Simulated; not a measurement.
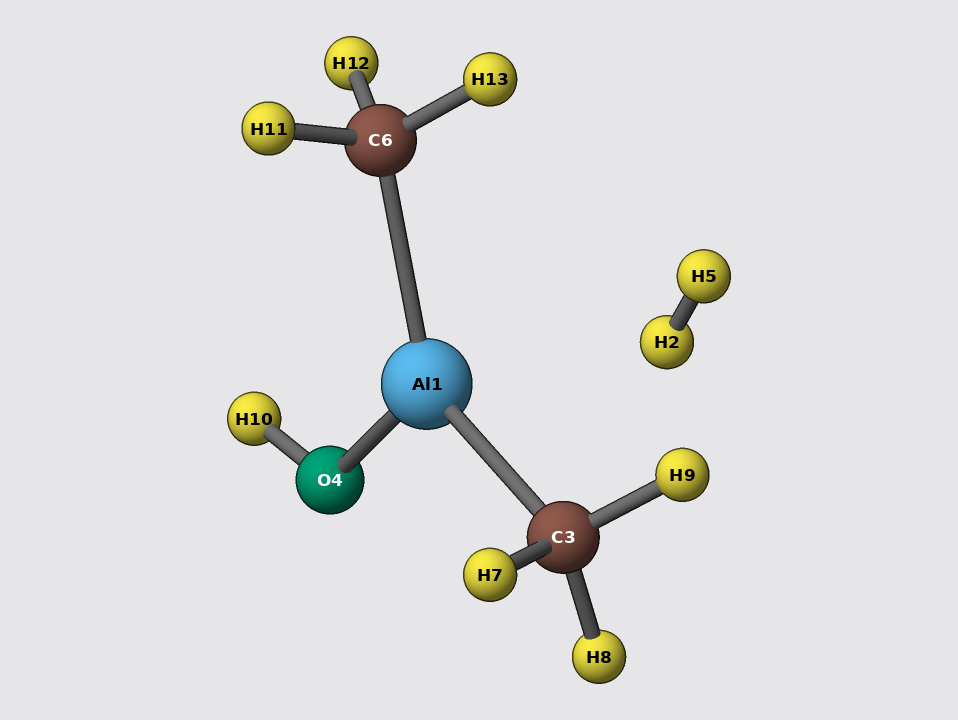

The questions are on Mulliken charges. Computed geometry: PBE0-D4/def2-TZVP optimisation. Properties computed with RKS PBE0-D4/def2-TZVP.

Give the Mulliken charges atom by atom.

```csv
atom,value (e)
Al1,0.60
H2,0.04
C3,−0.63
O4,−0.56
H5,0.02
C6,−0.63
H7,0.14
H8,0.15
H9,0.14
H10,0.31
H11,0.14
H12,0.14
H13,0.14
```

Mulliken values depend strongly on the basis set and can even reverse the polarity of a bond.

Timing: the PBE0-D4/def2-TZVP run behind this (13 atoms in its input) needed 77 s (wall time) on 4 threads of Arm Neoverse V1. The host was shared, and the program was a development build.
